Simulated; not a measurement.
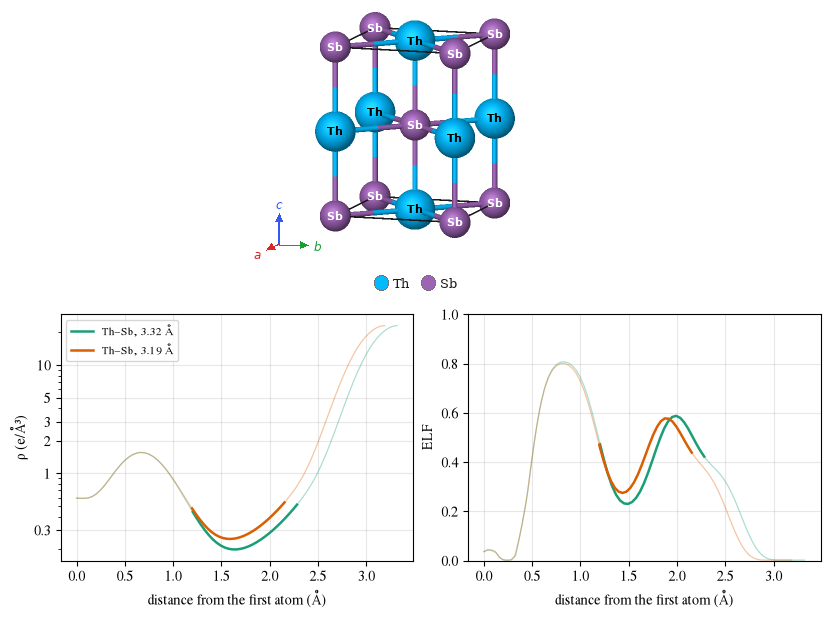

*ThSb. Valence charge density (pseudo) and ELF along straight lines between neighbouring atoms. Thin, pale parts lie inside the atomic spheres. The structure is drawn too.*

Space group I4/mmm; a generated structure, not necessarily the stable one; built by placing these elements on a known structure type; computed pressure about −8 GPa in this cell; computed without spin polarisation.

These are results of DFT PBEsol, scalar-relativistic, plane waves, PAW, not measurements.

Core electrons are frozen (PAW), so the fields are smoothed inside the atomic spheres.

What can be read from the curves?

Answer. Th–Sb (3.32 Å): the density is about 0.2 e/Å³ at the midpoint; the ELF peaks at about 0.60 in the valence shell of Sb, 1.3 Å from its nucleus, and drops to about 0.25 between the two atoms (no localised pair shows between them).
Th–Sb (3.19 Å): ρ is about 0.25 e/Å³ halfway; the ELF peaks at about 0.60 in the valence shell of Sb, 1.3 Å from its nucleus, and drops to about 0.25 between the two atoms; no localised pair shows between them.

The PBEsol single point behind this (2 atoms in its input) took 12 s of wall time on 2 threads of Arm Neoverse V1, with a peak memory of 0.55 GiB. The command was `dft run input.yaml --threads 2 --pin off --max-ram 5120MiB --backend cpu --events-out ev --progress --plain --runs-dir out`. The host was shared, so the time is rough. The program was a development build.
